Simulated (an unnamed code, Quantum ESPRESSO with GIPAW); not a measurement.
# ¹¹B NMR of K₂B₄O₇ glass, atom by atom

The model of borate glass has 39 atoms (K₆B₁₂O₂₁). It was melted and quenched by classical molecular dynamics and then relaxed with PBE. Each point is one B atom, with its shielding from a GIPAW calculation (PBE, Quantum ESPRESSO), turned into a shift against BF₃·OEt₂ by a line through measured crystals, and its coupling from the field gradient by the unnamed code. The number in square brackets counts the bonded anions.

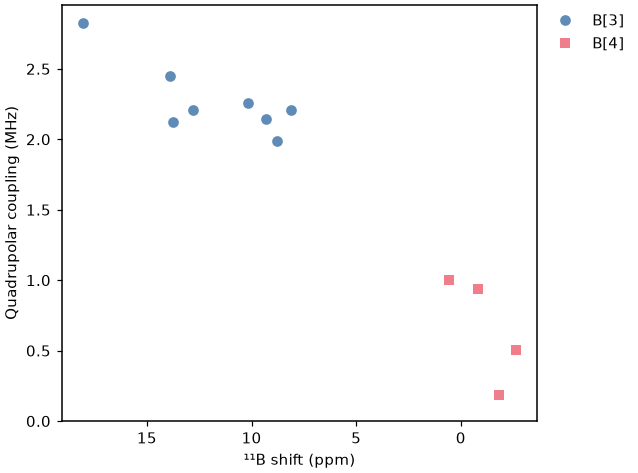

B[3] averages 11.9 ppm and B[4] −1.2 ppm. The two don't overlap on this axis. The coupling parts them too: 2.3 MHz on average for the first, 0.7 MHz for the second. Three bonds in a plane make a far less symmetric field than a tetrahedron. Real glasses cool far more slowly; the model shows how kinds of atom differ, and its counts of them shouldn't be taken over.

Measured cost of this study's runs, whether or not they are used above (PBE, K2B4O7, 39 atoms), on shared hosts:

| program | run | k-mesh | cutoff | hardware | wall time |
| --- | --- | --- | --- | --- | --- |
| unnamed code | cell relaxation | 2×2×2 | 420 eV | 4 threads of Arm Neoverse V1 | 5.6 min |
| unnamed code | SCF and fields at the nuclei | 2×2×2 | 420 eV | 4 threads of Arm Neoverse V1 | 23 s |

Each time is that of one step. Some steps read the files of earlier runs, which need not all be listed here.

[This study's Quantum ESPRESSO runs used a patched development version (8.0dev).]
